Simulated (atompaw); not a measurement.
## Pseudopotential generation for Sb

System: antimony (Sb, Z = 51), core [Kr] 4d10, reference valence 5s2 5p2.5 (an ion of charge +0.5), valence charge 5.
Method: PAW (atompaw) potential, PBE, scalar-relativistic, made with atompaw 4.2.0.5.

### The input
```
Sb 51
GGA-PBE scalarrelativistic loggrid 1500 logderivrange -3 5 201
5 5 4 0 0 0
5 1 2.5
0 0 0
c
c
c
c
v
c
c
c
v
c
c
1
2.30 1.85 2.20 1.30
y
-0.9
n
y
0.6
n
custom polynom gramschmidtortho sinc
2 1 vpsmatchnc
1.70
2.30
2.30
2.30
```

The lines that ask for output files, and the closing END, are left off the end of the input.

Hardware: 1 CPU thread, shared host.

Run as:
```bash
atompaw < Sb.input > Sb.log
```

### Log
```
 Completed calculations for Sb (AE)

 Exchange-correlation type: GGA, Perdew-Burke-Ernzerhof

 Radial integration grid is logarithmic
 r0 =   1.7079462E-04 h =   8.7105254E-03   n =      1500 rmax =   8.0000000E+01

 Scalar relativistic calculation

 AEatom converged in  26 iterations
   nz     =  51.00
   delta  =       9.795953342135E-17

 All Electron Orbital energies:
  n  l      occupancy      energy
  1  0      2.0000000E+00 -2.2277365E+03
  2  0      2.0000000E+00 -3.3924952E+02
  3  0      2.0000000E+00 -6.6751756E+01
  4  0      2.0000000E+00 -1.1237836E+01
  5  0      2.0000000E+00 -1.2193083E+00
  2  1      6.0000000E+00 -3.0458397E+02
  3  1      6.0000000E+00 -5.5452686E+01
  4  1      6.0000000E+00 -7.7798858E+00
  5  1      2.5000000E+00 -6.0811619E-01
  3  2      1.0000000E+01 -3.8215077E+01
  4  2      1.0000000E+01 -2.7607770E+00

 Total energy
   Total                    :   -12962.66200117672452

 ---
 Completed calculations for Sb (SC)

 Exchange-correlation type: GGA, Perdew-Burke-Ernzerhof

 Radial integration grid is logarithmic
 r0 =   1.7079462E-04 h =   8.7105254E-03   n =      1500 rmax =   8.0000000E+01

 Scalar relativistic calculation

 SCatom converged in   2 iterations
   nz     =  51.00
   delta  =       9.481167555154E-19

 Valence Electron Orbital energies:
  n  l      occupancy      energy
   5  0      2.0000000E+00 -1.2193083E+00
   5  1      2.5000000E+00 -6.0811619E-01

 Total energy
   Total                    :   -12962.66200117772132
   Valence                  :     -347.12391906869334

 PAW parameters:
       lmax =            1
         rc =    2.3088994055707439
        irc =         1093
   rc_shape =    1.8570511588401548
    rc_vloc =    2.2104918411463004
    rc_core =    1.3106595429868755
   Vloc: VPS match (norm-conservation) with l= 2;e=   1.0000E+00
   Projector type: polynomial pseudization + Gram-Schmidt ortho.
   Sinc^2 compensation charge shape zeroed at   1.8571E+00

 Number of basis functions     4
 No.   n  nodes  l      Energy         Cp coeff         Occ
  1    5    4    0   -0.1219308E+01  0.1000000E+01  0.2000000E+01
  2  999    5    0   -0.9000000E+00  0.3610818E+01  0.0000000E+00
  3    5    3    1   -0.6081162E+00  0.1000000E+01  0.2500000E+01
  4  999    4    1    0.6000000E+00 -0.1274086E+00  0.0000000E+00

 Eigenvalues of overlap operator (in the basis of projectors):
    1       -1.21333638E+02
    2       -2.08376446E+01
    3        4.33920051E+00
    4        4.84450368E+00

The overlap operator has at least one negative eigenvalue!
It might be not positive definite...
Program is stopping.
This probably means that your projectors are too similar
or that your PAW basis is incomplete.
Advice: try to change your input parameters (f.i. : reference energies).
```

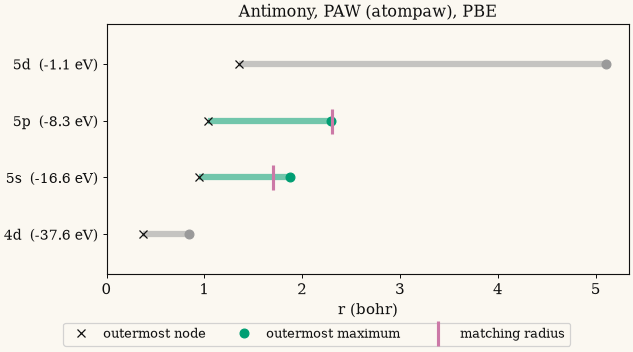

Outer shells of the all-electron reference atom: each bar runs from the outermost node (or the nucleus) to the outermost maximum of u(r); the tick is the radius chosen for the pseudo-wave. Shells without a tick have no pseudo-wave of their own. Levels, nodes and maxima are from ld1.x, scalar-relativistic.

- Radii against the shells: 5s: 1.70 bohr, between node and maximum; 5p: 2.30 bohr, outside the maximum.

### What the run reported

| quantity | value |
| --- | --- |
| outcome | ended with an error |
| wall time | 1.4 s |

### Diagnosis

The generator stopped with the message “atompaw: The overlap operator has at least one negative eigenvalue!”. In words: the overlap operator built from these waves and projectors is not positive definite.
